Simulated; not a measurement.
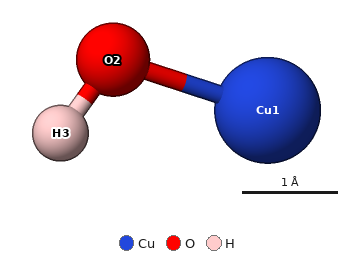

Figure 1. The structure as given in the input (ball-and-stick view, seen at a tilt; atoms are numbered from 1 in the order of the input). Sticks mark near contacts. Bond lengths as drawn: Cu–O 1.78 Å and H–O 0.96 Å.

# Energy and gradient calculation, with input and output: CuHO

System: CuHO.
Method: HF/STO-3G, RHF.

The geometry comes from this level: PBE0-D4/def2-TZVP. Figures and captions count atoms from 1; the log counts them from 0 in places.

### The program's output
```
Functional definition: HF
  name "HF"
  exchange = exact_x
  correlation = 0
326 factors; integrals over basis functions are off by at most 5.2e-9 eV
mean field evaluation 1: about -45858.4795 eV, gradient 2.0e2 eV
mean field evaluation 2: about -45863.5796 eV, gradient 2.0e2 eV
mean field evaluation 4: about -46051.8953 eV, gradient 7.1e1 eV
mean field evaluation 8: about -46051.8950 eV, gradient 7.1e1 eV
mean field evaluation 16: about -46116.0842 eV, gradient 1.9e-1 eV
mean field evaluation 32: about -46116.1939 eV, gradient 4.7e-1 eV
mean field evaluation 64: about -46115.6190 eV, gradient 1.1e0 eV
mean field evaluation 96: about -46116.2318 eV, gradient 1.1e-1 eV
mean field evaluation 128: about -46116.2342 eV, gradient 7.4e-2 eV
mean field evaluation 160: about -46116.1097 eV, gradient 1.8e-1 eV
mean field evaluation 192: about -46116.2479 eV, gradient 1.4e-1 eV
mean field evaluation 224: about -46116.0394 eV, gradient 1.6e-1 eV
mean field evaluation 256: about -46115.5426 eV, gradient 8.3e0 eV
mean field evaluation 288: about -46080.7547 eV, gradient 7.2e1 eV
mean field evaluation 320: about -46114.3160 eV, gradient 1.4e0 eV
mean field evaluation 352: about -46105.9088 eV, gradient 1.6e1 eV
mean field evaluation 384: about -46093.9913 eV, gradient 1.3e1 eV
mean field evaluation 416: about -46116.2568 eV, gradient 9.5e-1 eV
mean field -46116.25844573 eV, -1694.7412391581 hartree, gradient 1.9e-8 eV, S^2 0.000000; 7 other end points of the search recorded, 0 dependent functions left out
the calculation of the forces begins
reference -46116.25844573 eV, -1694.7412391581 hartree; 19, 19 occupied and 5, 5 virtual orbitals, 326 factors
Total energy: -46116.25844573 eV, -1694.7412391581 hartree
Atom 0 at    -1.152790     0.285260    -0.596950 Å, force     2.839053     0.402587     1.594771 eV/Å
Atom 1 at     0.412870     0.307820     0.260030 Å, force    -3.895218     0.775316    -2.038327 eV/Å
Atom 2 at     0.739920    -0.593080     0.336920 Å, force     1.056164    -1.177903     0.443556 eV/Å
Dipole moment:     0.266365    -0.229551     0.140628 e Å
```

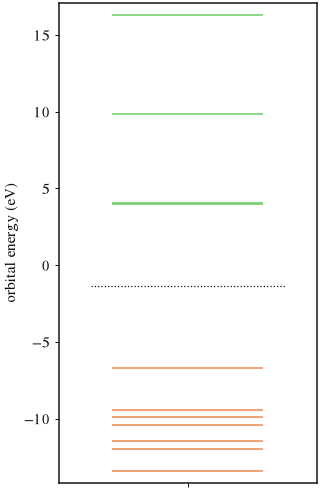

Figure 2. Orbital energies near the frontier; the dotted line parts filled from empty levels, and levels within 0.02 eV of each other stand side by side. Highest filled −6.73 eV, lowest empty 3.99 eV, 10.72 eV apart.

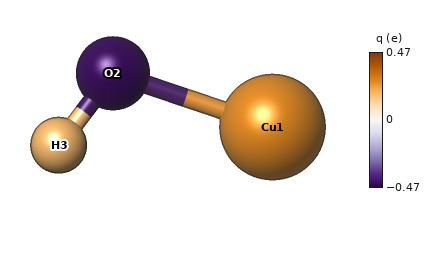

Figure 3. Mulliken charges, as the colour of each atom (ball-and-stick view, seen on its broad side; atoms are numbered from 1 in the order of the input; Mulliken charges depend strongly on the basis). By element: Cu +0.27, O −0.45 and H +0.18 e.

This output came from the following input.

### Input
```yaml
crystal:
  periodic: [false, false, false]
  atoms:
    - {symbol: Cu, position_ang: [-1.152790, 0.285260, -0.596950]}
    - {symbol: O, position_ang: [0.412870, 0.307820, 0.260030]}
    - {symbol: H, position_ang: [0.739920, -0.593080, 0.336920]}
basis:
  gaussian:
    orbitals: STO-3G
output: {forces: true, orbitals: {seedname: orbitals}}
accuracy: high
hamiltonian:
  xc: hf
total_charge: 0
```

Command:
```bash
dft run molecule.yaml --threads 1 --pin off --max-ram 3480MiB --events-out events.jsonl --progress --plain --runs-dir runs
```

### Summary

| quantity | value |
| --- | --- |
| outcome | converged |
| total energy | −1694.741239 hartree |
| basis functions | 24 |
| largest force | 4.464 eV/Å |
| SCF solution under orbital rotations | stable |
| HOMO | −6.73 eV |
| LUMO | 3.99 eV |
| dipole moment | 1.82 D |
| hardware | 1 thread of Arm Neoverse V2, 24 GiB of memory available, shared host |
| wall time | 0.69 s |
| peak memory | 0.084 GiB |
